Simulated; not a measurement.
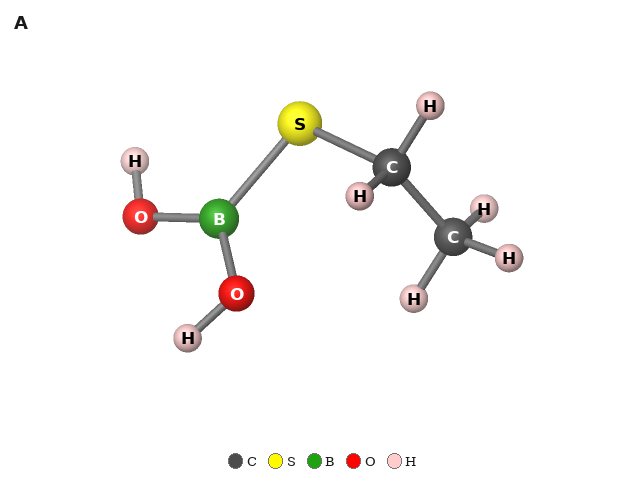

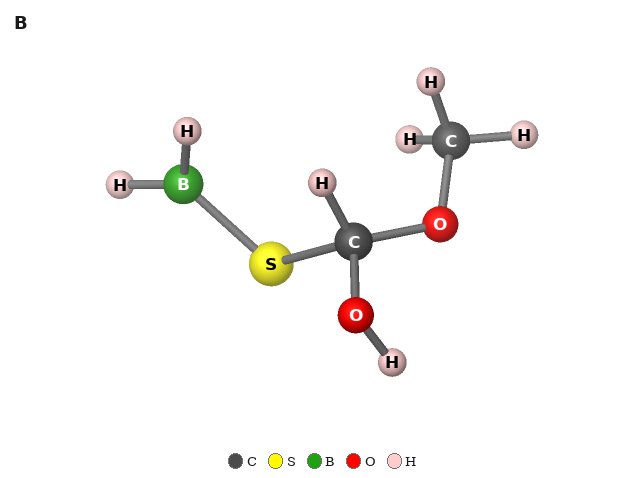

2 stationary structures of one formula. Geometries: PBE-D4/def2-SVP. Electronic energies: PBE-D4/def2-SVP, without zero-point energy. No frequency run is at hand to confirm each as a minimum. Each is one conformer, not always the lowest.

How are they related?

Answer. They are constitutional isomers of C2H7BO2S: A `CCSB(O)O`, B `BS[C@@H](O)OC`.

Rank them by energy, lowest first.

Answer. A is lowest; B lies 4.060 eV above it.

Run times: of two timed runs behind this (inputs of 13 atoms), the shorter took 66 s of wall time and the longer 67 s, on 2 threads of AMD EPYC 7R13. The hosts were shared, so the times are rough. The program was a development build.
